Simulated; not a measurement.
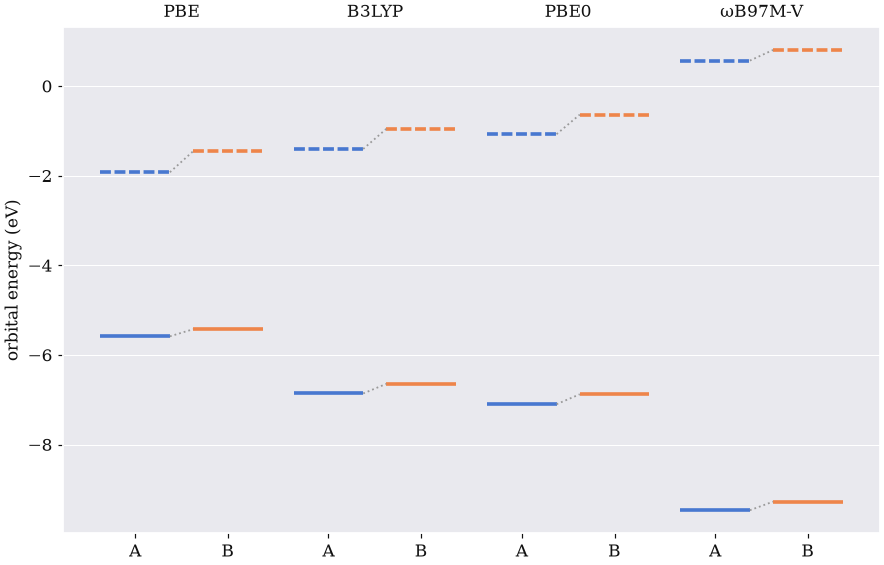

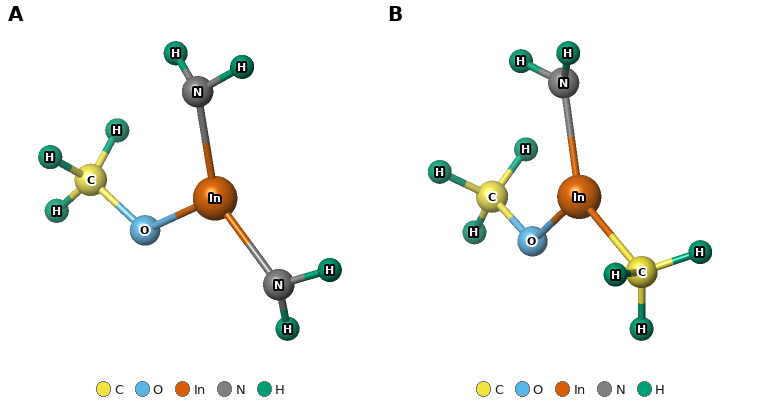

One change: A, CH₇InN₂O (SMILES C[O][In]([NH2])[NH2]), becomes B, C₂H₈InNO (SMILES C[O][In]([CH3])[NH2]). NH₂ on In is replaced by CH₃. HOMO (solid) and LUMO (dashed) computed in def2-TZVPP at PBE0-D4/def2-TZVP geometries, both minima by their frequencies, gas phase. Empty levels above zero depend strongly on the basis.

Q: What does the change do to HOMO and LUMO?

A: PBE: the HOMO rises by 0.16 eV, the LUMO rises by 0.47 eV, and the separation goes from 3.66 to 3.97 eV. B3LYP: the HOMO rises by 0.22 eV, the LUMO rises by 0.45 eV, and the separation goes from 5.46 to 5.69 eV. PBE0: the HOMO rises by 0.22 eV, the LUMO rises by 0.44 eV, and the separation goes from 6.03 to 6.24 eV. ωB97M-V: the HOMO rises by 0.19 eV, the LUMO rises by 0.24 eV, and the separation goes from 10.03 to 10.08 eV.

Q: Do the functionals agree on the effect?

A: They agree on the direction for both levels; the HOMO shift lies between 0.16 and 0.22 eV and the LUMO shift between 0.24 and 0.47 eV, while the separations themselves differ by up to 6.4 eV between functionals.

Caveats: core potentials past krypton; spin-orbit coupling is left out, and with In it can shift these values; one conformer of each flexible molecule.
